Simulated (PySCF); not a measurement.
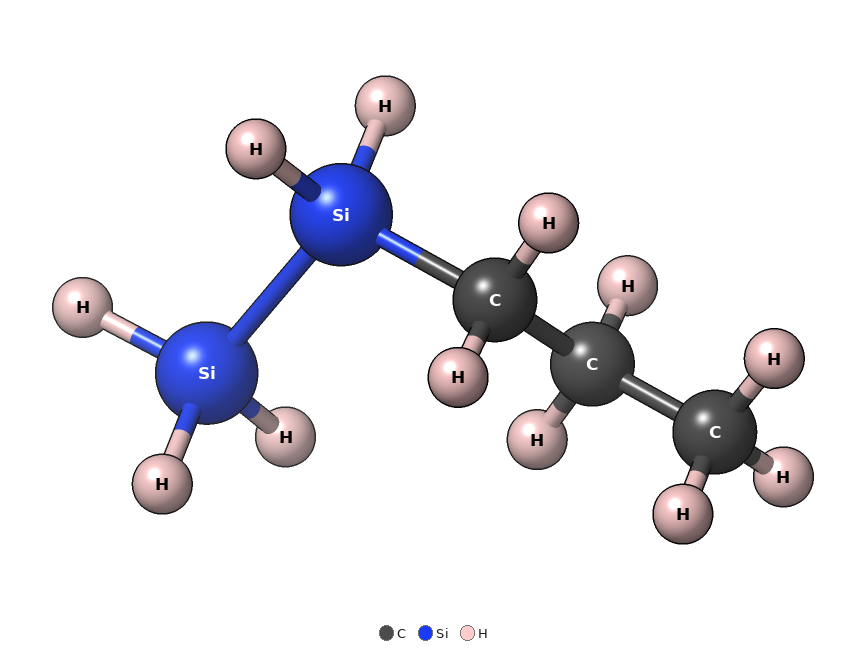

The picture shows a molecular structure as a ball-and-stick model.

What does the picture show?

The molecule is C₃H₁₂Si₂. Its SMILES string is `CCC[SiH2][SiH3]`. It has no ring. Among its groups: Si–H bond. The point group is C1. Coordination: 3 C tetrahedral; 2 Si tetrahedral.

The parts below concern this one geometry. Atoms keep their numbers from picture to picture. Computed geometry: PBE0-D3(BJ)/def2-SVP optimisation. No frequency run is at hand to confirm it as a minimum.

Shape

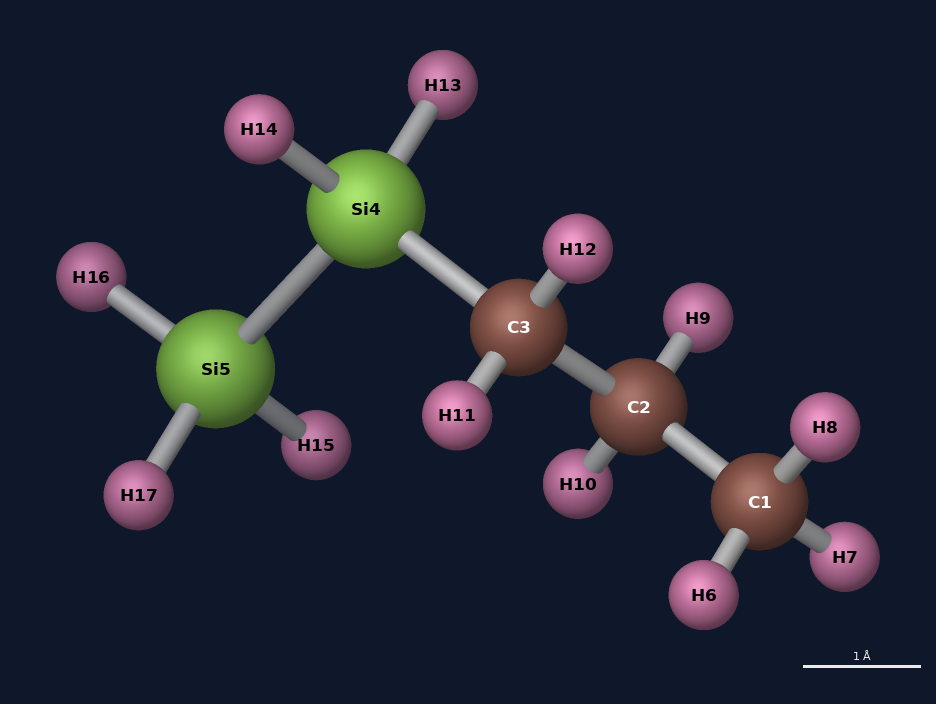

No frequency run is at hand to confirm it as a minimum.

Give these bond angles: C1–C2–H10, C2–C3–Si4, C2–C3–H11, C2–C3–H12, C3–Si4–H13, C3–Si4–H14, Si4–C3–H12, Si4–Si5–H15, Si4–Si5–H16, Si4–Si5–H17, Si5–Si4–H13, Si5–Si4–H14.

| angle | degrees |
| --- | --- |
| C1–C2–H10 | 109.3 |
| C2–C3–Si4 | 114.4 |
| C2–C3–H11 | 110.3 |
| C2–C3–H12 | 110.3 |
| C3–Si4–H13 | 110.2 |
| C3–Si4–H14 | 110.4 |
| Si4–C3–H12 | 107.7 |
| Si4–Si5–H15 | 110.8 |
| Si4–Si5–H16 | 111.4 |
| Si4–Si5–H17 | 109.8 |
| Si5–Si4–H13 | 108.6 |
| Si5–Si4–H14 | 108.7 |

Core levels

No frequency run is at hand to confirm it as a minimum. Properties computed with delta-SCF UKS SCAN, pcX-2 on the ionised atom, pcseg-1 elsewhere, spin-free X2C (PySCF 2.14.0).

Give the core-electron binding energies (to vacuum; p and d levels without spin–orbit splitting) of C1 1s, C2 1s, C3 1s, Si4 1s, Si4 2p, Si5 1s, Si5 2p.

| atom | level | binding energy (eV) |
| --- | --- | --- |
| C1 | 1s | 290.6 |
| C2 | 1s | 290.7 |
| C3 | 1s | 290.1 |
| Si4 | 1s | 1845.9 |
| Si4 | 2p | 106.4 |
| Si5 | 1s | 1846.0 |
| Si5 | 2p | 106.5 |

Bond orders

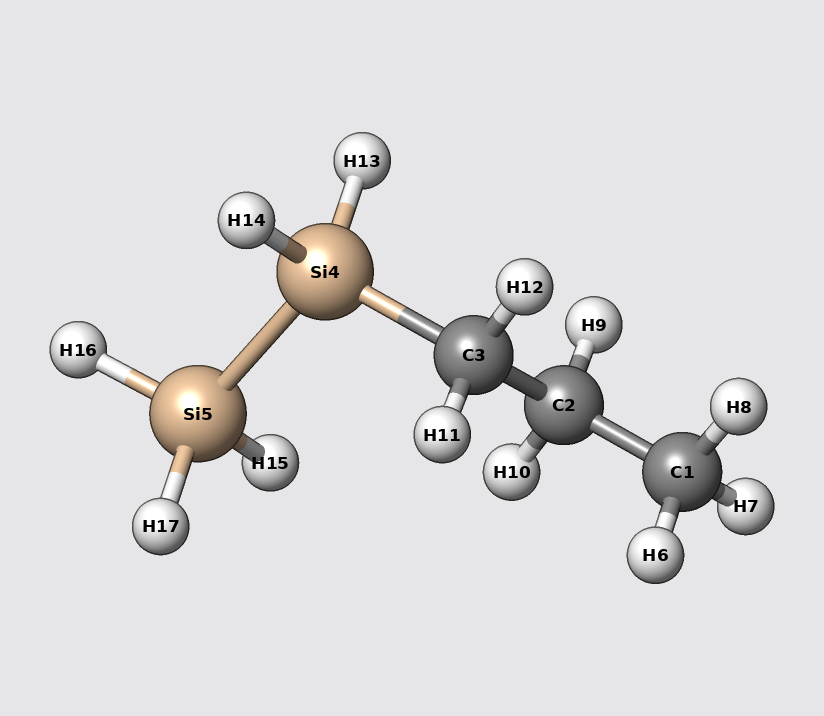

Every bond is drawn as one stick. No frequency run is at hand to confirm it as a minimum. Level of theory: PBE0/pcSseg-1 (PySCF 2.14.0).

List the Mayer bond orders of C1–C2, C2–C3, C3–Si4, Si4–Si5 (bonds between heavy atoms, one of each equivalent set).

```csv
bond,Mayer order,length (Å)
C1–C2,1.06,1.521
C2–C3,1.02,1.528
C3–Si4,0.92,1.892
Si4–Si5,0.92,2.349
```

Excitation

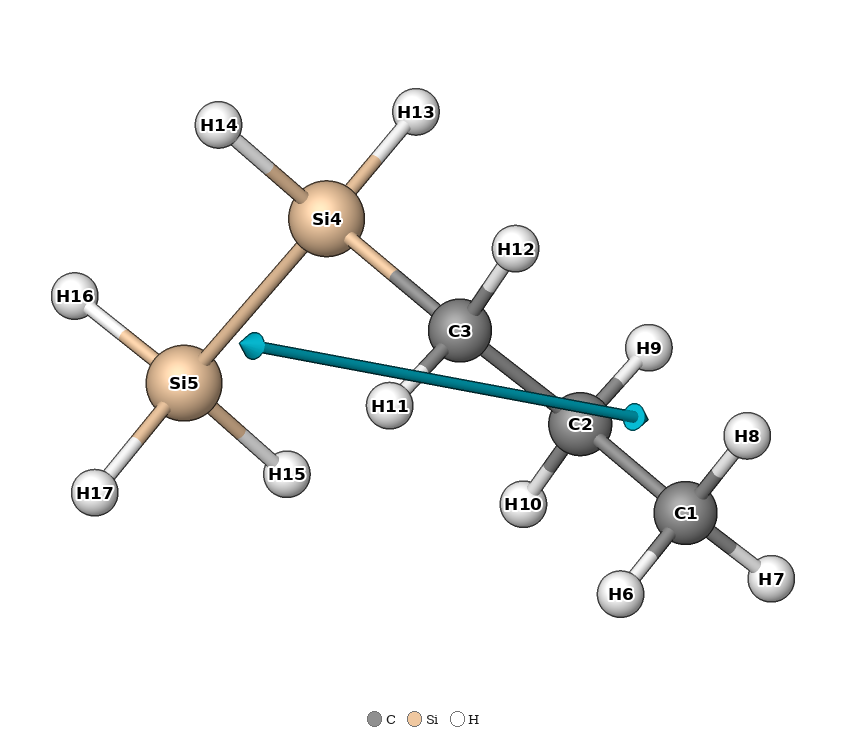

The double arrow shows the direction of the transition dipole to excited singlet state 2 (its length means nothing). No frequency run is at hand to confirm it as a minimum. Properties computed with TDDFT CAM-B3LYP/def2-SVPD, vertical, gas phase, core orbitals frozen in the response (PySCF 2.14.0).

Question: Give its energy, strength and character.

Answer: 7.42 eV (167 nm), oscillator strength 0.022, mainly HOMO → LUMO+3 (weight 0.85); transition dipole 0.88 D.

Cost: 4 timed runs behind this (inputs of 17 atoms) needed 17 s to 2.2 min of wall time each, on one thread (processor not recorded). Of these: PBE0/pcSseg-1 NMR shielding, 17 s; PBE0-D3(BJ)/def2-SVP geometry optimisation, 37 s; TDDFT CAM-B3LYP/def2-SVPD, 2.2 min. The times give a sense of scale, and aren't a controlled comparison.
